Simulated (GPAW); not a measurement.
**Work function of 1T-PtSTe monolayer at several levels**

Aim: the work function of both faces of 1T-PtSTe monolayer, and its spread over functionals and bases. Where a layer proves gapped, the work function hangs on where the smearing puts the Fermi level, and the band edges take its place.

Calculated with GPAW 26.7.0; GPAW, PAW setups; layer in a repeated cell with vacuum, relaxation of atoms and in-plane cell, in the first sound run; inputs show where later runs differ.

## (1) Starting point

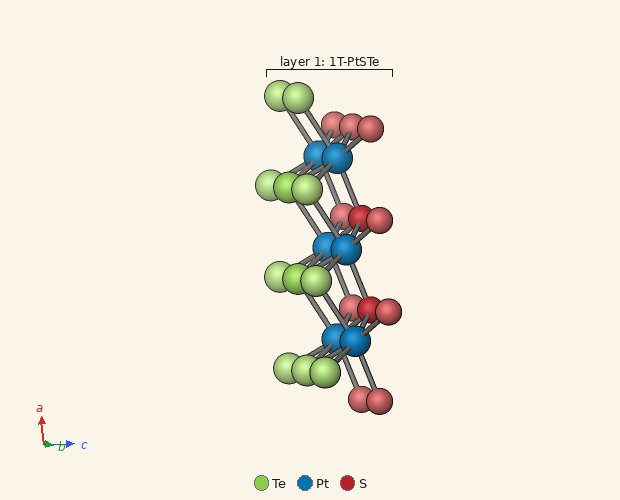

The starting structure, seen from the side, with the c axis across the page (tellurium green, platinum blue, sulfur red). 2×1×1 cells are drawn. Some periodic images of atoms are drawn too.

The cell holds 3 atoms: 1 Te, 1 Pt and 1 S. Cell: a = 3.795 Å, b = 3.795 Å, c = 20.338 Å, α = 90.0°, β = 90.0°, γ = 120.0°. Vacuum lies along c.

Coordinates:

```cif
data_structure
_symmetry_space_group_name_H-M 'P 1'
_symmetry_Int_Tables_number 1
_cell_length_a 3.7950
_cell_length_b 3.7950
_cell_length_c 20.3383
_cell_angle_alpha 90.000
_cell_angle_beta 90.000
_cell_angle_gamma 120.000
_cell_volume 253.67
loop_
_atom_site_label
_atom_site_type_symbol
_atom_site_fract_x
_atom_site_fract_y
_atom_site_fract_z
_atom_site_occupancy
Te1 Te 0.66667 0.33333 0.44251 1
Pt2 Pt 0.00000 0.00000 0.51351 1
S3 S 0.33333 0.66667 0.55748 1
```

## (2) Relaxing the atoms

The atoms are relaxed first, since the surface dipole, and with it the work function, follows the positions of the outer layers.

Contents of run.py:

```python
import json
import numpy as np
from ase import Atoms
from ase.filters import FrechetCellFilter
from ase.optimize import BFGS
from gpaw import GPAW, PW

slab = Atoms(
    ['Te', 'Pt', 'S'],
    positions=[
        [1.89750, 1.09552, 9.00000],
        [0.00000, 0.00000, 10.44385],
        [-0.00000, 2.19104, 11.33828]],
    cell=[[3.795, 0.0, 0.0], [-1.8975, 3.28657, 0.0], [0.0, 0.0, 20.3383]],
    pbc=[True, True, True])

slab.calc = GPAW(mode=PW(600), xc='PBE', kpts={'size': (9, 9, 1), 'gamma': True},
                 occupations={'name': 'fermi-dirac', 'width': 0.05}, nbands='160%',
                 convergence={'density': 1e-05}, maxiter=200,
                 symmetry={'tolerance': 1e-3}, txt='slab.txt')
result = {}
# The in-plane cell is free; stress needs a cell that repeats along all three vectors
path = []
opt = BFGS(FrechetCellFilter(slab, mask=[1, 1, 0, 0, 0, 1]), maxstep=0.2)
opt.attach(lambda: path.append((slab.get_potential_energy(), slab.positions.tolist(), slab.get_forces().tolist())))
result['relaxed'] = bool(opt.run(fmax=0.02, steps=45))
result['path'] = path
result['cell'] = slab.cell.tolist()
print('in-plane lattice', slab.cell.cellpar().round(4)[[0, 1, 5]])
energy = slab.get_potential_energy()
fermi = slab.calc.get_fermi_level()
v = slab.calc.get_electrostatic_potential().mean((0, 1)) - fermi
n = slab.calc.get_pseudo_density().mean((0, 1))
L = slab.cell[2, 2]
z = np.arange(len(v)) * L / len(v)
low, high = slab.positions[:, 2].min(), slab.positions[:, 2].max()
below, above = np.interp([low - 6.8, high + 6.8], z, v)
slopes = [np.interp(x, z, np.gradient(v, z)) for x in (low - 6.8, high + 6.8)]
eps = np.array([[slab.calc.get_eigenvalues(k, s) for k in range(len(slab.calc.get_ibz_k_points()))]
                for s in range(slab.calc.get_number_of_spins())]) - fermi
top, bottom = eps[eps < 0].max(), eps[eps > 0].min()
dipole = slab.get_dipole_moment()[2]
print(f'energy {energy:.4f} eV, Fermi level {fermi:.4f} eV, dipole {dipole:.5f} e A')
print(f'potential 6.8 A off the faces, from the Fermi level: lower {below:.4f} eV, upper {above:.4f} eV')
print(f'slope of the potential there: lower {slopes[0]:.5f}, upper {slopes[1]:.5f} eV/A')
print(f'nearest levels on the mesh: {top:.4f} and {bottom:.4f} eV')
print('magnetic moment', round(slab.get_magnetic_moment(), 3))
result.update(energy=energy, fermi=fermi, dipole=dipole, below=below, above=above, slopes=slopes, edges=[top, bottom],
              z=z.tolist(), v=v.tolist(), n=n.tolist(), positions=slab.positions.tolist(),
              forces=slab.get_forces(apply_constraint=False).tolist(), moments=slab.get_magnetic_moments().tolist())
json.dump(result, open('result.json', 'w'))
```

Launch:

```sh
$ OMP_NUM_THREADS=1 OPENBLAS_NUM_THREADS=1 python run.py
```

Output:

```text
Step          Energy          fmax
BFGS:    0      -14.168041        2.693290
BFGS:    1      -14.361267        1.952678
BFGS:    2      -14.553126        0.314176
BFGS:    3      -14.556939        0.245972
BFGS:    4      -14.562575        0.233853
BFGS:    5      -14.569363        0.234883
BFGS:    6      -14.574861        0.157842
BFGS:    7      -14.576836        0.063656
BFGS:    8      -14.577107        0.035135
BFGS:    9      -14.577154        0.021922
BFGS:   10      -14.577170        0.006684
in-plane lattice [  3.8078   3.8078 120.    ]
energy -14.5772 eV, Fermi level -1.7885 eV, dipole -0.13739 e A
potential 6.8 A off the faces, from the Fermi level: lower 4.8347 eV, upper 5.2348 eV
slope of the potential there: lower -0.09708, upper -0.09719 eV/A
nearest levels on the mesh: -0.4920 and 0.4226 eV
magnetic moment 0.0
```

It took 8.4 min on 1 thread of Arm Neoverse V2, shared host; peak memory 0.4 GiB.

Numbers from this step:

```yaml
dipole_along_the_normal: -0.1374 e·Å
levels_nearest_the_fermi_level_on_the_mesh: -0.4920, 0.4226 eV from the Fermi level
```

Table of electrostatic potential energy of an electron (without an applied field's), less the Fermi level, planar mean by z:

```tsv
z (Å)	electrostatic potential energy of an electron (without an applied field's), less the Fermi level, planar mean (eV)
0	5.04
2	4.85
4	4.65
6	4.44
8	-0.238
10	-11.0
12	-2.22
14	5.63
16	5.46
18	5.27
20	5.07
```

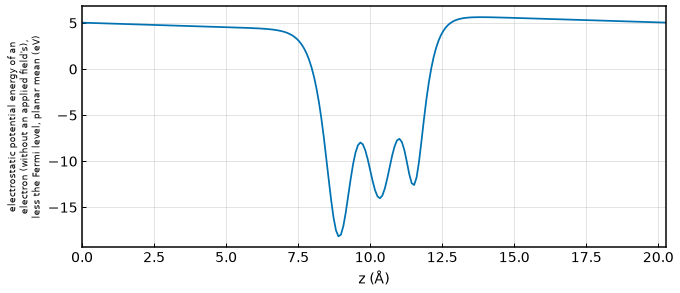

Electrostatic potential energy of an electron (without an applied field's), less the Fermi level, planar mean, plotted against z.

Table of pseudo valence density, planar mean by z:

```tsv
z (Å)	pseudo valence density, planar mean (e/Å³)
4	4.2e-6
6	8.3e-4
8	0.158
10	0.890
12	0.270
14	0.00102
16	3.6e-6
```

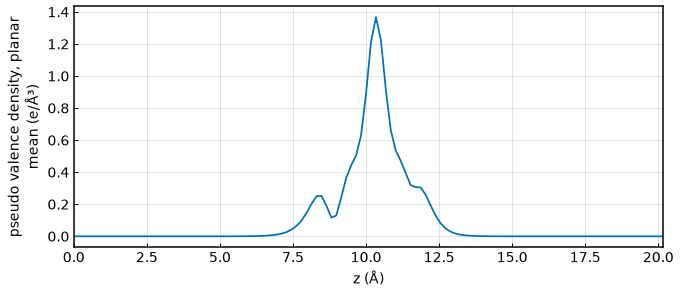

Pseudo valence density, planar mean against z.

The relaxation lowered the energy of the cell by 0.410 eV (energies extrapolated to zero smearing; the optimiser's log prints free energies). The largest force left on a free atom is 0.0067 eV/Å.

## (3) The slab's potential

The work function is the vacuum plateau of the electrostatic potential less the Fermi level; a dipole layer lets the two faces have plateaus of their own.

This step: GPAW, PAW setups; slab in vacuum (GPAW 26.7.0).

The cell differs from the one that the last finished run ended in (c 20.338 → 20.619 Å).

run.py, as its differences from that of step 2:

```diff
@@ -3,4 +3,2 @@
 from ase import Atoms
-from ase.filters import FrechetCellFilter
-from ase.optimize import BFGS
 from gpaw import GPAW, PW
@@ -10,21 +8,14 @@
     positions=[
-        [1.89750, 1.09552, 9.00000],
-        [0.00000, 0.00000, 10.44385],
-        [-0.00000, 2.19104, 11.33828]],
-    cell=[[3.795, 0.0, 0.0], [-1.8975, 3.28657, 0.0], [0.0, 0.0, 20.3383]],
-    pbc=[True, True, True])
+        [1.90389, 1.09921, 9.00000],
+        [0.00000, -0.00000, 10.42912],
+        [-0.00000, 2.19842, 11.61942]],
+    cell=[[3.80779, 0.0, 0.0], [-1.90389, 3.29764, 0.0], [0.0, 0.0, 20.6194]],
+    pbc=[True, True, False])
 
-slab.calc = GPAW(mode=PW(600), xc='PBE', kpts={'size': (9, 9, 1), 'gamma': True},
+slab.calc = GPAW(mode=PW(400), xc='PBE', kpts={'size': (9, 9, 1), 'gamma': True},
                  occupations={'name': 'fermi-dirac', 'width': 0.05}, nbands='160%',
                  convergence={'density': 1e-05}, maxiter=200,
+                 poissonsolver={'dipolelayer': 'xy'},
                  symmetry={'tolerance': 1e-3}, txt='slab.txt')
 result = {}
-# The in-plane cell is free; stress needs a cell that repeats along all three vectors
-path = []
-opt = BFGS(FrechetCellFilter(slab, mask=[1, 1, 0, 0, 0, 1]), maxstep=0.2)
-opt.attach(lambda: path.append((slab.get_potential_energy(), slab.positions.tolist(), slab.get_forces().tolist())))
-result['relaxed'] = bool(opt.run(fmax=0.02, steps=45))
-result['path'] = path
-result['cell'] = slab.cell.tolist()
-print('in-plane lattice', slab.cell.cellpar().round(4)[[0, 1, 5]])
 energy = slab.get_potential_energy()
```

Output:

```text
energy -14.5156 eV, Fermi level -1.8461 eV, dipole -0.10401 e A
potential 6.8 A off the faces, from the Fermi level: lower 4.3062 eV, upper 5.8013 eV
slope of the potential there: lower 0.00002, upper -0.00005 eV/A
nearest levels on the mesh: -0.4862 and 0.4175 eV
magnetic moment 0.0
```

Wall time 27 s (1 thread); peak memory 0.21 GiB.

This step gave:

* dipole along the normal: -0.1040 e·Å
* levels nearest the Fermi level on the mesh: -0.4862, 0.4175 eV from the Fermi level
* upper work function: 5.801 eV
* lower work function: 4.306 eV
* upper ionisation energy: 6.287 eV

The electrostatic potential energy of an electron (without an applied field's), less the Fermi level, planar mean by z:

```tsv
z (Å)	electrostatic potential energy of an electron (without an applied field's), less the Fermi level, planar mean (eV)
0	5.05
2	4.31
4	4.31
6	4.29
8	0.672
10	-9.76
12	-4.30
14	5.78
16	5.80
18	5.80
20	5.80
```

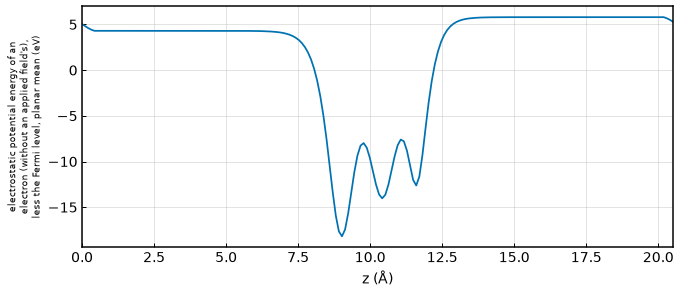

Electrostatic potential energy of an electron (without an applied field's), less the Fermi level, planar mean against z.

The pseudo valence density, planar mean by z:

```tsv
z (Å)	pseudo valence density, planar mean (e/Å³)
5	5.2e-5
6	6.8e-4
7	0.0102
8	0.132
9	0.117
10	0.765
11	0.614
12	0.293
13	0.0286
14	0.00127
15	6.7e-5
```

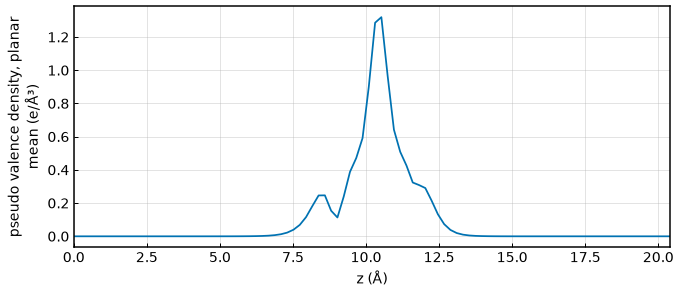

Pseudo valence density, planar mean against z.

The layer is gapped, so the Fermi level lies somewhere inside the gap, set by smearing and numerics, and these work functions are no property of the material; the band edges below the vacuum level are. The potential is flat to 4.8e-5 eV/Å where it is read, so the vacuum is wide enough.

## (4) Self-consistent run: xc = "RPBE"

The same geometry under RPBE, to see how far the functional moves the levels against the vacuum.

run.py, as its differences from that of step 3:

```diff
@@ -14,3 +14,3 @@
 
-slab.calc = GPAW(mode=PW(400), xc='PBE', kpts={'size': (9, 9, 1), 'gamma': True},
+slab.calc = GPAW(mode=PW(400), xc='RPBE', kpts={'size': (9, 9, 1), 'gamma': True},
                  occupations={'name': 'fermi-dirac', 'width': 0.05}, nbands='160%',
```

Output:

```text
energy -13.2935 eV, Fermi level -1.7496 eV, dipole -0.10577 e A
potential 6.8 A off the faces, from the Fermi level: lower 4.1978 eV, upper 5.7182 eV
slope of the potential there: lower 0.00002, upper -0.00005 eV/A
nearest levels on the mesh: -0.4966 and 0.4271 eV
magnetic moment 0.0
```

Elapsed: 27 s, on 1 thread; peak memory 0.21 GiB.

This step gave:

```yaml
dipole_along_the_normal: -0.1058 e·Å
levels_nearest_the_fermi_level_on_the_mesh: -0.4966, 0.4271 eV from the Fermi level
upper_work_function: 5.718 eV
lower_work_function: 4.198 eV
upper_ionisation_energy: 6.215 eV
```

Electrostatic potential energy of an electron (without an applied field's), less the Fermi level, planar mean against z:

```tsv
z (Å)	electrostatic potential energy of an electron (without an applied field's), less the Fermi level, planar mean (eV)
0	4.96
2	4.20
4	4.20
6	4.18
8	0.560
10	-9.85
12	-4.39
14	5.69
16	5.72
18	5.72
20	5.72
```

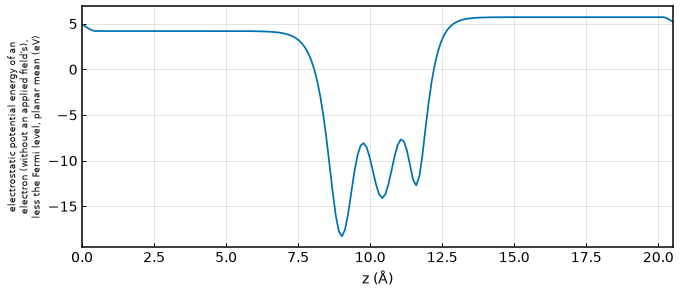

Electrostatic potential energy of an electron (without an applied field's), less the Fermi level, planar mean, plotted against z.

Pseudo valence density, planar mean against z:

```tsv
z (Å)	pseudo valence density, planar mean (e/Å³)
5	5.8e-5
6	7.1e-4
7	0.0101
8	0.132
9	0.118
10	0.765
11	0.614
12	0.293
13	0.0285
14	0.00132
15	7.3e-5
```

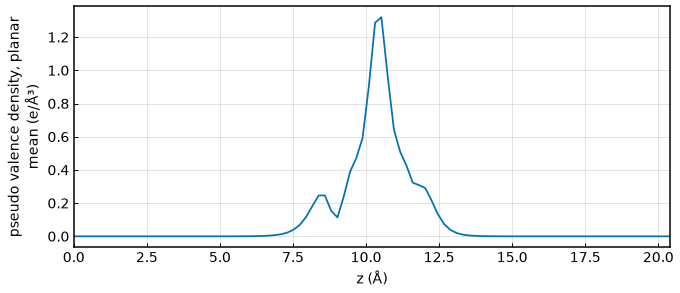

Pseudo valence density, planar mean against z.

Force by atom:

```tsv
atom	x (eV/Å)	y (eV/Å)	z (eV/Å)	size
Te1	0.000	0.000	-0.217	0.217
Pt2	0.000	0.000	0.006	0.006
S3	0.000	0.000	0.211	0.211
```

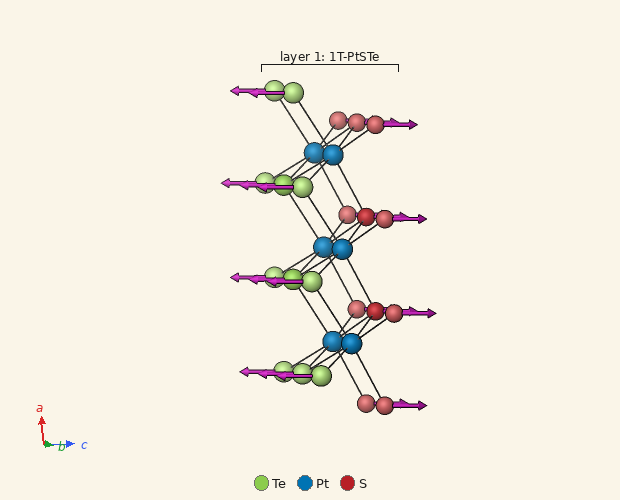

Force as arrows, the longest 0.217 eV/Å. 2×1×1 cells are drawn. Some periodic images of atoms are drawn too.

The highest filled level lies 0.497 eV under the Fermi level, so the ionisation energy from the upper face is 5.718 + 0.497 = 6.215 eV, against 6.287 eV in the base run.

## (5) Self-consistent run: xc = "revPBE"

The same geometry under revPBE, to see how far the functional moves the levels against the vacuum.

run.py, as its differences from that of step 4:

```diff
@@ -14,3 +14,3 @@
 
-slab.calc = GPAW(mode=PW(400), xc='RPBE', kpts={'size': (9, 9, 1), 'gamma': True},
+slab.calc = GPAW(mode=PW(400), xc='revPBE', kpts={'size': (9, 9, 1), 'gamma': True},
                  occupations={'name': 'fermi-dirac', 'width': 0.05}, nbands='160%',
```

Output:

```text
energy -13.4752 eV, Fermi level -1.7535 eV, dipole -0.10512 e A
potential 6.8 A off the faces, from the Fermi level: lower 4.1985 eV, upper 5.7096 eV
slope of the potential there: lower 0.00002, upper -0.00005 eV/A
nearest levels on the mesh: -0.4925 and 0.4235 eV
magnetic moment 0.0
```

The job ended after 27 s (1 thread; peak memory 0.21 GiB).

Numbers from this step:

```
dipole along the normal                    : -0.1051 e·Å
levels nearest the Fermi level on the mesh : -0.4925, 0.4235 eV from the Fermi level
upper work function                        : 5.710 eV
lower work function                        : 4.199 eV
upper ionisation energy                    : 6.202 eV
```

The highest filled level lies 0.493 eV under the Fermi level, so the ionisation energy from the upper face is 5.710 + 0.493 = 6.202 eV, against 6.287 eV in the base run.

## (6) OptPBE vdW: xc = "optPBE-vdW"

The same geometry under optPBE-vdW, to see how far the functional moves the levels against the vacuum (the van der Waals functionals take revPBE setups).

run.py, as its differences from that of step 5:

```diff
@@ -14,3 +14,3 @@
 
-slab.calc = GPAW(mode=PW(400), xc='revPBE', kpts={'size': (9, 9, 1), 'gamma': True},
+slab.calc = GPAW(mode=PW(400), xc='optPBE-vdW', kpts={'size': (9, 9, 1), 'gamma': True},
                  occupations={'name': 'fermi-dirac', 'width': 0.05}, nbands='160%',
```

Output:

```text
energy -51.2636 eV, Fermi level -2.0368 eV, dipole -0.10558 e A
potential 6.8 A off the faces, from the Fermi level: lower 4.5378 eV, upper 6.0554 eV
slope of the potential there: lower 0.00002, upper -0.00005 eV/A
nearest levels on the mesh: -0.4969 and 0.4225 eV
magnetic moment 0.0
```

Run time: 36 s. Hardware: 1 thread; peak memory 0.37 GiB.

This step gave:

```yaml
dipole_along_the_normal: -0.1056 e·Å
levels_nearest_the_fermi_level_on_the_mesh: -0.4969, 0.4225 eV from the Fermi level
upper_work_function: 6.055 eV
lower_work_function: 4.538 eV
upper_ionisation_energy: 6.552 eV
```

Electrostatic potential energy of an electron (without an applied field's), less the Fermi level, planar mean against z:

```tsv
z (Å)	electrostatic potential energy of an electron (without an applied field's), less the Fermi level, planar mean (eV)
0	5.30
2	4.54
4	4.54
6	4.51
8	0.765
10	-9.75
12	-4.21
14	6.02
16	6.06
18	6.06
20	6.06
```

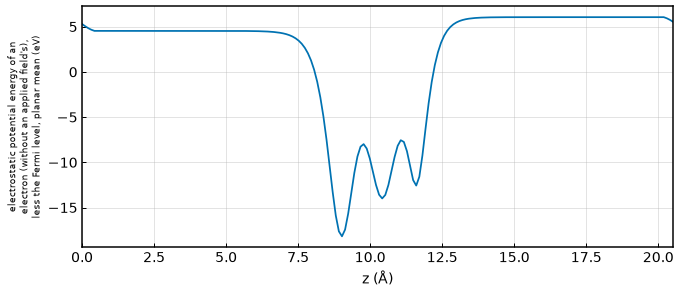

Electrostatic potential energy of an electron (without an applied field's), less the Fermi level, planar mean, plotted against z.

The highest filled level lies 0.497 eV under the Fermi level, so the ionisation energy from the upper face is 6.055 + 0.497 = 6.552 eV, against 6.287 eV in the base run.

## (7) Self-consistent run: xc = "LDA"

The same geometry under LDA, to see how far the functional moves the levels against the vacuum.

run.py, as its differences from that of step 6:

```diff
@@ -14,3 +14,3 @@
 
-slab.calc = GPAW(mode=PW(400), xc='optPBE-vdW', kpts={'size': (9, 9, 1), 'gamma': True},
+slab.calc = GPAW(mode=PW(400), xc='LDA', kpts={'size': (9, 9, 1), 'gamma': True},
                  occupations={'name': 'fermi-dirac', 'width': 0.05}, nbands='160%',
```

Output:

```text
energy -17.0542 eV, Fermi level -2.0991 eV, dipole -0.10085 e A
potential 6.8 A off the faces, from the Fermi level: lower 4.5683 eV, upper 6.0177 eV
slope of the potential there: lower 0.00002, upper -0.00005 eV/A
nearest levels on the mesh: -0.4688 and 0.4028 eV
magnetic moment 0.0
```

It took 25 s on 1 thread; peak memory 0.2 GiB.

This step gave:

```
dipole along the normal                    : -0.1008 e·Å
levels nearest the Fermi level on the mesh : -0.4688, 0.4028 eV from the Fermi level
upper work function                        : 6.018 eV
lower work function                        : 4.568 eV
upper ionisation energy                    : 6.487 eV
```

The highest filled level lies 0.469 eV under the Fermi level, so the ionisation energy from the upper face is 6.018 + 0.469 = 6.487 eV, against 6.287 eV in the base run.

## (8) Self-consistent run: xc = "vdW-DF2"

The same geometry under vdW-DF2, to see how far the functional moves the levels against the vacuum (the van der Waals functionals take revPBE setups).

run.py, as its differences from that of step 7:

```diff
@@ -14,3 +14,3 @@
 
-slab.calc = GPAW(mode=PW(400), xc='LDA', kpts={'size': (9, 9, 1), 'gamma': True},
+slab.calc = GPAW(mode=PW(400), xc='vdW-DF2', kpts={'size': (9, 9, 1), 'gamma': True},
                  occupations={'name': 'fermi-dirac', 'width': 0.05}, nbands='160%',
```

Output:

```text
energy -302.4336 eV, Fermi level -2.1304 eV, dipole -0.10788 e A
potential 6.8 A off the faces, from the Fermi level: lower 4.6786 eV, upper 6.2293 eV
slope of the potential there: lower -0.00001, upper -0.00004 eV/A
nearest levels on the mesh: -0.5200 and 0.4376 eV
magnetic moment 0.0
```

Run time: 34 s. Hardware: 1 thread; peak memory 0.37 GiB.

Numbers from this step:

```
dipole along the normal                    : -0.1079 e·Å
levels nearest the Fermi level on the mesh : -0.5200, 0.4376 eV from the Fermi level
upper work function                        : 6.229 eV
lower work function                        : 4.679 eV
upper ionisation energy                    : 6.749 eV
```

The highest filled level lies 0.520 eV under the Fermi level, so the ionisation energy from the upper face is 6.229 + 0.520 = 6.749 eV, against 6.287 eV in the base run.

## (9) Real-space grid: mode = "fd"

A real-space grid is a second complete basis, so it checks the plane-wave result.

run.py, as its differences from that of step 8:

```diff
@@ -3,3 +3,3 @@
 from ase import Atoms
-from gpaw import GPAW, PW
+from gpaw import GPAW
 
@@ -14,3 +14,3 @@
 
-slab.calc = GPAW(mode=PW(400), xc='vdW-DF2', kpts={'size': (9, 9, 1), 'gamma': True},
+slab.calc = GPAW(mode='fd', h=0.18, xc='PBE', kpts={'size': (9, 9, 1), 'gamma': True},
                  occupations={'name': 'fermi-dirac', 'width': 0.05}, nbands='160%',
```

Output:

```text
energy -14.5559 eV, Fermi level -5.0540 eV, dipole -0.10354 e A
potential 6.8 A off the faces, from the Fermi level: lower 4.3076 eV, upper 5.8004 eV
slope of the potential there: lower -0.00000, upper 0.00000 eV/A
nearest levels on the mesh: -0.4864 and 0.4178 eV
magnetic moment 0.0
```

Run time: 92 s. Hardware: 1 thread; peak memory 0.55 GiB.

This step gave:

| Item | Value |
| --- | --- |
| dipole along the normal | -0.1035 e·Å |
| levels nearest the Fermi level on the mesh | -0.4864, 0.4178 eV from the Fermi level |
| upper work function | 5.800 eV |
| lower work function | 4.308 eV |
| upper ionisation energy | 6.287 eV |

The highest filled level lies 0.486 eV under the Fermi level, so the ionisation energy from the upper face is 5.800 + 0.486 = 6.287 eV, against 6.287 eV in the base run.

[end of part 1 of 2]

[Logs are printed without paths, hosts, clocks, repeated set-up lines and the standing remarks that a program may print on its own settings, such as how far it seeks lower states.]

[Hosts, paths, dates, database ids (printed as entryN), source tags and the programs' standing remarks are cut or masked in the printed files.]
